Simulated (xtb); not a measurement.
# Energy and gradient calculation of C4H11Ga

The run: energy and gradient calculation of C4H11Ga, multiplicity 3. Method and program: GFN0-xTB (xtb 6.7.1).

The geometry is that of the parent species in another charge or spin state. The geometry comes from this level: GFN2-xTB.

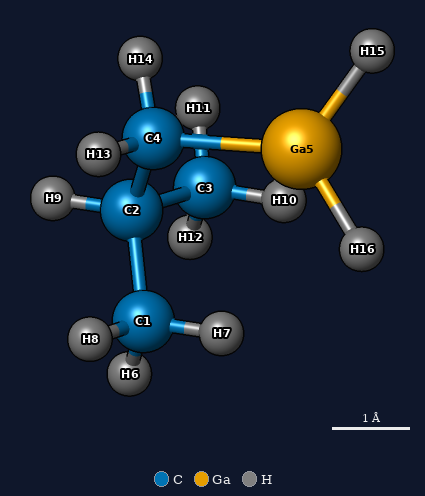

*The structure as given in the input (ball-and-stick view, seen at a tilt; atoms are numbered from 1 in the order of the input). Sticks mark near contacts.*

Input (in.coord)
```
$coord angs
     0.8732300     0.5131800    -1.2712900  C
     0.5401800    -0.6271700    -0.3138100  C
    -0.8470500    -1.1779600    -0.6209200  C
     0.6018400    -0.1258600     1.1330800  C
    -0.8224000     1.2873000     1.5067500  Ga
     0.8220500     0.1817000    -2.3064100  H
     0.1543000     1.3260900    -1.1259800  H
     1.8738600     0.8954000    -1.0799800  H
     1.2734100    -1.4334000    -0.4527300  H
    -1.5899700    -0.3752800    -0.4998600  H
    -1.1036600    -1.9867700     0.0627100  H
    -0.9078900    -1.5506100    -1.6416700  H
     1.6148800     0.2383600     1.3459300  H
     0.4232500    -0.9618400     1.8253600  H
    -1.8264000     1.1598500     2.7282500  H
    -1.0796300     2.6370100     0.7105800  H
$end
```

Run on 1 thread of Arm Neoverse N1, 98 GiB of memory available, shared host.

Launch command:
```bash
xtb in.coord -u 2 --grad --gfn 0 --parallel 1 | tee in.out
```

Log
```
* xtb version 6.7.1
   ID    Z sym.   atoms
    1    6 C      1-4
    2   31 Ga     5
    3    1 H      6-16

           -------------------------------------------------
          |                Calculation Setup                |
           -------------------------------------------------

          program call               : xtb in.coord -u 2 --grad --gfn 0 --parallel 1
          coordinate file            : in.coord
          omp threads                :                     1

           -------------------------------------------------
          |                 G F N 0 - x T B                 |
           -------------------------------------------------

      * Hamiltonian:
        H0-scaling (s, p, d)           2.000000    2.486800    2.270000
        zeta-weighting                 1.000000
      * Dispersion:
        s8                             2.850000
        a1                             0.800000
        a2                             4.600000
        s9                             0.000000
      * Repulsion:
        kExp                           1.500000
        rExp                           1.000000
      * Coulomb:
        alpha                          0.000000
        third order                    atomic
        anisotropic                    false
      * Polar bond correction:
        rad-shift                      0.053700
        strength                      -0.012900
        en-exp                         3.484700
        en-scale                       0.509700

          ...................................................
          :                      SETUP                      :
          :.................................................:
          :  # basis functions                  48          :
          :  # atomic orbitals                  47          :
          :  # shells                           33          :
          :  # electrons                        30          :
          :  electronic temp.          300.0000000     K    :
          :  accuracy                    1.0000000          :
          :  -> integral cutoff          0.2500000E+02      :
          :  -> integral neglect         0.1000000E-07      :
          ...................................................
  Checking positiv definite overlap ...  done.

         #    Occupation            Energy/Eh            Energy/eV
      -------------------------------------------------------------
         1        2.0000           -0.6358568             -17.3025
       ...           ...                  ...                  ...
        10        2.0000           -0.5106323             -13.8950
        11        2.0000           -0.4973566             -13.5338
        12        2.0000           -0.4822879             -13.1237
        13        2.0000           -0.4815176             -13.1028
        14        2.0000           -0.4766700             -12.9709
        15        1.0000           -0.4196281             -11.4187
        16        1.0000           -0.2309884              -6.2855 (HOMO)
        17                         -0.1895199              -5.1571 (LUMO)
        18                         -0.1576824              -4.2908
        19                         -0.1423300              -3.8730
        20                         -0.1295729              -3.5259
        21                         -0.1213221              -3.3013
       ...                                ...                  ...
        47                          1.6384079              44.5833
      -------------------------------------------------------------
                  HL-Gap            0.0414685 Eh            1.1284 eV
             Fermi-level            0.0000000 Eh            0.0000 eV

 EHT (total)                   0 d,  0 h,  0 min,  0.005 sec
 EHT setup                      ...        0 min,  0.000 sec (  2.014%)
 Coordination number            ...        0 min,  0.000 sec (  0.796%)
 EEQ model density              ...        0 min,  0.000 sec (  1.763%)
 D4 Dispersion                  ...        0 min,  0.000 sec (  3.468%)
 Integral evaluation            ...        0 min,  0.001 sec ( 28.942%)
 Cholesky factorization         ...        0 min,  0.000 sec (  1.073%)
 Zeroth order Hamiltonian       ...        0 min,  0.001 sec ( 12.332%)
 Gradient calculation           ...        0 min,  0.002 sec ( 46.177%)

         :::::::::::::::::::::::::::::::::::::::::::::::::::::
         ::                     SUMMARY                     ::
         :::::::::::::::::::::::::::::::::::::::::::::::::::::
         :: total energy             -15.653328699262 Eh    ::
         :: gradient norm              0.107509082157 Eh/a0 ::
         :: HOMO-LUMO gap              1.128415459231 eV    ::
         ::.................................................::
         :: H0 energy                -15.825684721684 Eh    ::
         :: repulsion energy           0.212565908232 Eh    ::
         :: electrostat energy        -0.035534921635 Eh    ::
         :: -> Gsolv                   0.000000000000 Eh    ::
         ::    -> Gsasa                0.000000000000 Eh    ::
         ::    -> Gshift               0.000000000000 Eh    ::
         :: dispersion energy         -0.004674964175 Eh    ::
         :: short-range corr.          0.000000000000 Eh    ::
         :: add. restraining           0.000000000000 Eh    ::
         :: total charge               0.000000000000 e     ::
         :::::::::::::::::::::::::::::::::::::::::::::::::::::

           -------------------------------------------------
          |                Property Printout                |
           -------------------------------------------------

    * Orbital Energies and Occupations

         #    Occupation            Energy/Eh            Energy/eV
      -------------------------------------------------------------
         1        2.0000           -0.6358568             -17.3025
       ...           ...                  ...                  ...
         4        2.0000           -0.5863024             -15.9541
         5        2.0000           -0.5600994             -15.2411
         6        2.0000           -0.5437895             -14.7973
         7        2.0000           -0.5428974             -14.7730
         8        2.0000           -0.5220172             -14.2048
         9        2.0000           -0.5126521             -13.9500
        10        2.0000           -0.5106323             -13.8950
        11        2.0000           -0.4973566             -13.5338
        12        2.0000           -0.4822879             -13.1237
        13        2.0000           -0.4815176             -13.1028
        14        2.0000           -0.4766700             -12.9709
        15        1.0000           -0.4196281             -11.4187
        16        1.0000           -0.2309884              -6.2855 (HOMO)
        17                         -0.1895199              -5.1571 (LUMO)
        18                         -0.1576824              -4.2908
        19                         -0.1423300              -3.8730
        20                         -0.1295729              -3.5259
        21                         -0.1213221              -3.3013
        22                         -0.1160610              -3.1582
        23                         -0.1144165              -3.1134
        24                         -0.1003880              -2.7317
        25                         -0.0967831              -2.6336
        26                         -0.0779140              -2.1201
        27                         -0.0651955              -1.7741
       ...                                ...                  ...
        47                          1.6384079              44.5833
      -------------------------------------------------------------
                  HL-Gap            0.0414685 Eh            1.1284 eV
             Fermi-level            0.0000000 Eh            0.0000 eV

     #   Z          covCN         q      C6AA      α(0)
     1   6          3.756    -0.395    32.582     8.236
     2   6          3.866     0.122    20.794     6.565
     3   6          3.756    -0.391    32.452     8.220
     4   6          3.681    -0.347    31.400     8.117
     5  31          2.659     0.426   242.684    34.115
     6   1          0.925     0.104     1.747     2.067
     7   1          0.924     0.095     1.828     2.114
     8   1          0.925     0.098     1.799     2.097
     9   1          0.923     0.030     2.582     2.513
    10   1          0.923     0.087     1.912     2.162
    11   1          0.925     0.096     1.822     2.111
    12   1          0.925     0.103     1.756     2.072
    13   1          0.924     0.076     2.018     2.222
    14   1          0.923     0.075     2.036     2.231
    15   1          0.894    -0.092     5.288     3.598
    16   1          0.894    -0.089     5.197     3.568

 Mol. C6AA /au·bohr⁶  :       2879.272831
 Mol. C8AA /au·bohr⁸  :     112910.590770
 Mol. α(0) /au        :         92.008335

Wiberg/Mayer (AO) data.
largest (>0.10) Wiberg bond orders for each atom

 ---------------------------------------------------------------------------
     #   Z sym  total        # sym  WBO       # sym  WBO       # sym  WBO
 ---------------------------------------------------------------------------
     1   6      3.979 --     2      1.010     6      0.980     8      0.980
                             7      0.948
     2   6      3.990 --     4      1.065     3      1.011     1      1.010
                             9      0.925
     3   6      3.982 --     2      1.011    12      0.978    11      0.977
                            10      0.912
     4   6      3.371 --     2      1.065    13      0.949    14      0.948
                             5      0.283
     5  31      2.300 --    16      0.840    15      0.840     4      0.283
                            10      0.125
     6   1      0.979 --     1      0.980
     7   1      0.976 --     1      0.948
     8   1      0.978 --     1      0.980
     9   1      0.980 --     2      0.925
    10   1      1.069 --     3      0.912     5      0.125
    11   1      0.979 --     3      0.977
    12   1      0.979 --     3      0.978
    13   1      0.992 --     4      0.949
    14   1      0.984 --     4      0.948
    15   1      0.884 --     5      0.840
    16   1      0.883 --     5      0.840
 ---------------------------------------------------------------------------

Topologies differ in total number of bonds
Writing topology from bond orders to xtbtopo.mol

 dipole moment from electron density (au)
     X       Y       Z
   2.3186  -1.9863  -0.6809  total (Debye):    7.951

           -------------------------------------------------
          | TOTAL ENERGY              -15.653328699262 Eh   |
          | GRADIENT NORM               0.107509082157 Eh/α |
          | HOMO-LUMO GAP               1.128415459231 eV   |
           -------------------------------------------------

------------------------------------------------------------------------
------------------------------------------------------------------------
 total:
 *  cpu-time:     0 d,  0 h,  0 min,  0.018 sec
 * ratio c/w:     0.999 speedup
 SCF:
 *  cpu-time:     0 d,  0 h,  0 min,  0.005 sec
 * ratio c/w:     1.000 speedup
```

Results in brief

```tsv
quantity	value
outcome	converged
electrons treated	30
total energy	−15.653329 hartree
dispersion energy	−0.004675 hartree
basis functions	48
largest force	4.706 eV/Å
dipole moment	7.95 D
peak memory	0.072 GiB
```
